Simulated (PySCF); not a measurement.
C7H3NO5W (W(NCMe)(CO)5)

Input file:

```
{"job": {"kind": "uv", "xc": "CAM-B3LYP", "basis": "def2-SVPD", "ip": false, "nstates": 10}, "charge": 0, "multiplicity": 1}
W     -0.002565     0.002849    -1.192164
N      0.001639    -0.002737     0.985171
C      0.002185    -0.005229     2.141509
C      0.000870    -0.007900     3.588582
H     -0.730566    -0.738352     3.964624
H     -0.265682     0.989487     3.968169
H      0.998012    -0.277088     3.967118
C     -0.006659     0.005703    -3.201081
O     -0.008985     0.005763    -4.351848
C      2.061817    -0.009308    -1.213450
O      3.206634    -0.015409    -1.254421
C     -2.066777     0.016193    -1.206831
O     -3.211835     0.023601    -1.242704
C      0.009790     2.067264    -1.204047
O      0.015635     3.212331    -1.235023
C     -0.013790    -2.061387    -1.208743
O     -0.018263    -3.206381    -1.244592
```

Command:

```sh
OMP_NUM_THREADS=2 python probes_run.py task.json out
```

Geometry: PBE0-D3(BJ)/def2-SVP; core potentials replace the inner electrons of W.

Method: CAM-B3LYP/def2-SVPD, SCF density, gas phase, scalar-relativistic core potentials on the heavy atoms in PySCF.

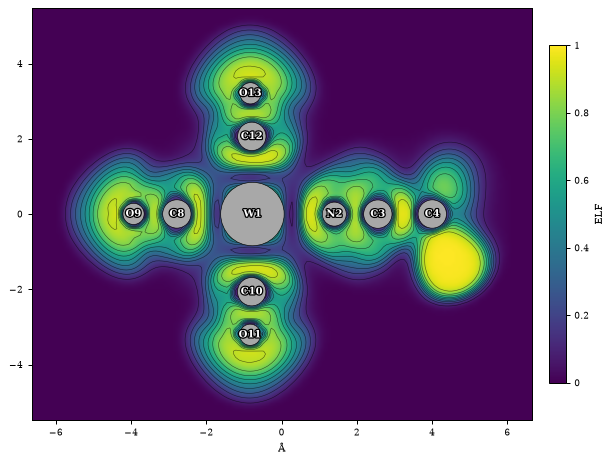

Figure 1. ELF on the plane of atoms C8, W1 and C10. Grey discs cover the atomic cores.

### Describe what can be read from this map.

- The section cuts through W, N, C and O sites.
- C–O (1.15 Å): the ELF peaks at about 0.85 between the atoms; a short, multiple covalent bond.
- C–N (1.16 Å): the ELF peaks at about 0.85 between the atoms (a multiple bond).
- C–C (1.45 Å): the ELF peaks at about 0.95 between the atoms; localised, covalent bonding.
- C–W (2.01 Å): the ELF peaks at about 0.90 in the valence shell of C, 0.6 Å from its nucleus, and is about 0.15 at the midpoint.
- W–N (2.18 Å): the ELF peaks at about 0.95 in the valence shell of N, 0.7 Å from its nucleus, and is about 0.10 at the midpoint.
- The ELF also peaks beside O11, O9 and O13, away from the bonds: lone-pair regions.

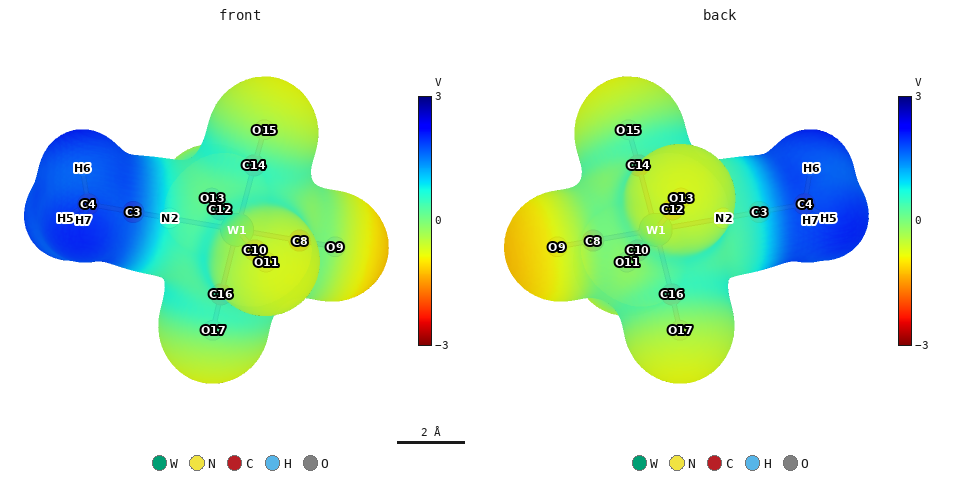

Figure 2. The molecular electrostatic potential painted on the density surface at 0.002 e/bohr³, seen from the front and from behind; the colour scale runs from red (negative) to blue (positive).

### Where is the surface potential most negative and most positive?

The most negative region (about −1.2 V) lies over O9, the most positive (about +2.1 V) over H5, H6 and H7. O9 is a likely acceptor of a hydrogen bond.

Run time: the TDDFT CAM-B3LYP/def2-SVPD run behind this (17 atoms in its input) took 5.4 min (wall time) on 2 threads of Intel Xeon at 2.5 GHz, with a peak memory of 2.7 GiB. The host was shared with other jobs, which can slow a run.
